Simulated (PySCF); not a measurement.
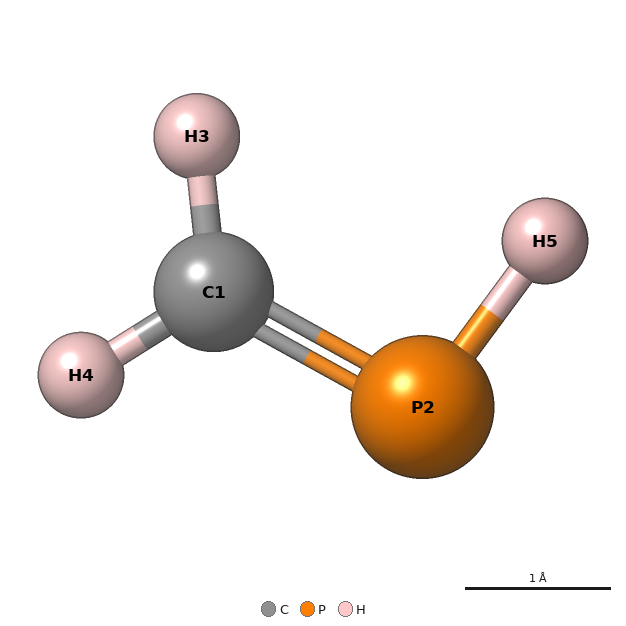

Orthographic view. Depth is shown by fading: the farther an atom, the more it takes the colour of the background. Computed geometry: PBE0-D3(BJ)/def2-TZVP optimisation. No frequency run is at hand to confirm it as a minimum.

Give the geometry as a Z-matrix, atoms in numerical order, with these reference atoms: 2 to 1; 3 to 1, 2; 4 to 1, 3, 2; 5 to 2, 1, 3.

```
C  
P    1   1.657
H    1   1.084   2   125.3
H    1   1.086   3   115.6   2  -179.6
H    2   1.428   1    97.5   3     0.0
```

Cost: the PBE0-D3(BJ)/def2-TZVP geometry optimisation behind this (5 atoms in its input) needed 7.2 s (wall time) on one thread of AMD EPYC 9R45, with a peak memory of 0.36 GiB. The host was shared with other jobs.
